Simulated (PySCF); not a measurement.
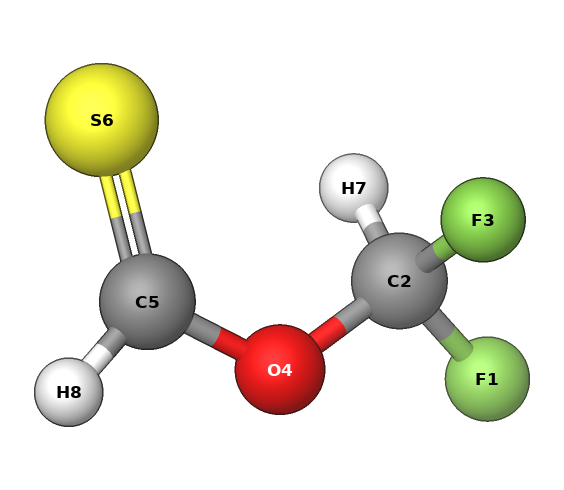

Computed geometry: PBE0-D3(BJ)/def2-SVP optimisation. No frequency run is at hand to confirm it as a minimum. Electric field gradients from the ground-state density, PBE0/pcSseg-1 (PySCF 2.14.0), non-relativistic apart from any core potentials.

Give the largest field-gradient component, the quadrupole coupling constant and the asymmetry for 17O at O4 (Q = −25.6 mb), 33S at S6 (Q = −67.81 mb).

```
atom  V_zz (a.u.)  e²qQ/h (MHz)     η
  O4        1.658         −9.97  0.30
  S6       −2.651          42.2  0.06
```

The PBE0/pcSseg-1 NMR shielding run behind this (8 atoms in its input) took 7.6 s of wall time on one thread (processor not recorded).
